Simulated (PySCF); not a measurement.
## Electronic structure of C4H11AlF3N in real space

Input file:

```
{"job": {"kind": "nmr", "xc": "PBE0", "basis": {"default": "pcSseg-1", "Al": "pcSseg-2"}}, "charge": 0, "multiplicity": 1}
Al     0.434291    -0.067450    -1.875275
N      0.397696    -0.081512     0.119812
C      1.468979    -1.011170     0.523088
C      0.702306     1.281256     0.584569
C     -0.905147    -0.585365     0.628189
C     -2.092396     0.296957     0.303628
H      1.560855    -1.043296     1.621387
H      2.413997    -0.684213     0.071239
H      1.229379    -2.013985     0.144812
H     -0.029575     1.985052     0.170094
H      0.694962     1.330907     1.686486
H      1.695764     1.561588     0.209941
H     -1.039053    -1.577248     0.172102
H     -0.810075    -0.727666     1.720643
H     -3.014235    -0.230100     0.587475
H     -2.141108     0.530436    -0.769439
H     -2.071896     1.246278     0.858008
F      2.057883     0.254278    -2.138112
F     -0.601607     1.172833    -2.318383
F     -0.088600    -1.623442    -2.200925
```

Run with:

```sh
OMP_NUM_THREADS=2 python probes_run.py task.json out
```

Geometry: PBE0-D3(BJ)/def2-SVP.

These are results of PySCF, PBE0/pcSseg-1 Al:pcSseg-2, SCF density, gas phase, non-relativistic, not measurements.

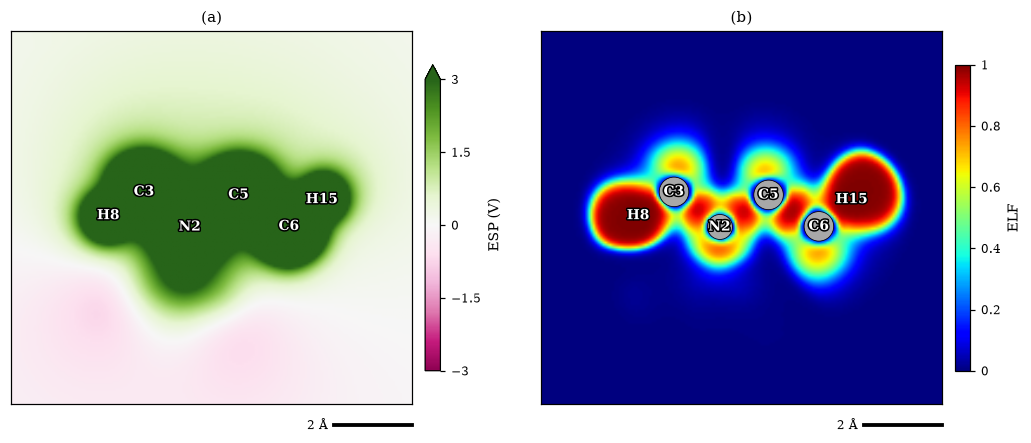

Figure 1. (a) electrostatic potential; (b) ELF on the plane of atoms N2, C5 and C6. Grey discs cover the atomic cores in the ELF map.

### What does the map show?

The section cuts through N, C and H sites. C–N (1.47 Å): the ELF peaks at about 0.95 between the atoms (a covalent bond). C–C (1.51 Å): the ELF peaks at about 0.95 between the atoms; localised, covalent bonding. C–H (1.10 Å): the ELF climbs to about 1 towards the hydrogen, as it does in any bond to H; an ordinary covalent bond to hydrogen. In this plane, outside the dense part of the molecule, the potential is most negative (−0.7 V) near F18, which lies off the plane.

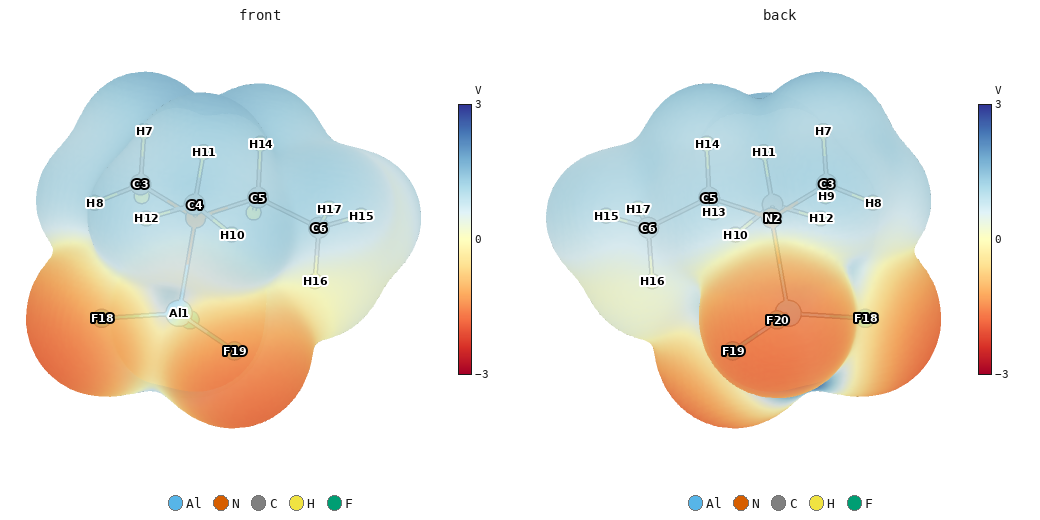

Figure 2. The molecular electrostatic potential painted on the density surface at 0.002 e/bohr³, seen from the front and from behind; red is negative and blue positive.

### Where is the surface potential most negative and most positive?

The most negative region (about −1.7 V) lies over F18, F19 and F20, the most positive (about +2.2 V) over Al1.

The PBE0/pcSseg-1 Al:pcSseg-2 NMR shielding run behind this (20 atoms in its input) took 25 s of wall time on 2 threads of Intel Xeon 6975P-C, with a peak memory of 2 GiB. The host was shared with other jobs.
